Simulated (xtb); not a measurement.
**Run report: C$_{2}$H$_{5}$AlS, geometry relaxation (part 3 of 3)**

The same run, continued: C$_{2}$H$_{5}$AlS, SMILES C=C[S][AlH2]; GFN2-xTB, GBSA solvent methanol (xtb 6.7.1). The starting geometry was optimised with GFN2-xTB.

Geometry of the input (Å):
```
C  -0.2663  1.1811  0.0739
C  0.9503  0.7740  0.4012
S  1.4629  -0.8890  0.7182
Al -0.3763  -1.5675  -0.2853
H  -0.4950  2.2194  -0.0928
H  -1.1044  0.4835  -0.0116
H  1.7647  1.4744  0.5170
H  -1.5567  -2.1667  0.5004
H  -0.3791  -1.5092  -1.8209
```

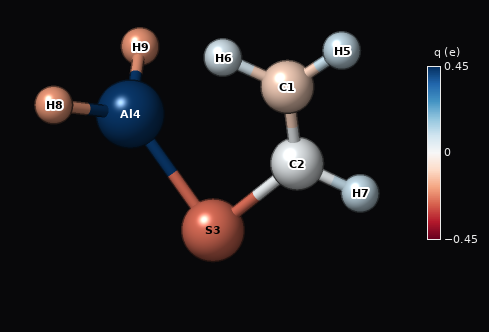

**Figure 1.** Mulliken charges, as the colour of each atom (ball-and-stick view, seen at a tilt; atoms are numbered from 1 in the order of the input). By element: C −0.10 to +0.02, S −0.25, Al +0.43 and H −0.20 to +0.10 e.

Summary

| quantity | value |
| --- | --- |
| outcome | converged |
| electrons treated | 22 |
| total energy | −11.144540 hartree |
| dispersion energy | −0.006155 hartree |
| solvation energy | −0.010517 hartree |
| basis functions | 33 |
| HOMO | −10.78 eV |
| LUMO | −6.89 eV |
| dipole moment | 2.99 D |
| wall time | 0.73 s |
| peak memory | 0.071 GiB |

Notes

Settings noted for this run: method = gfn2-xtb; task = optimise; x = {"surface_grid": "normal"}; geo = {"prev": "A"}; sm = GBSA; solvent = methanol.

Hardware used: one thread of Intel Xeon at 2.5 GHz (Skylake/Cascade Lake). The host was shared with other jobs.
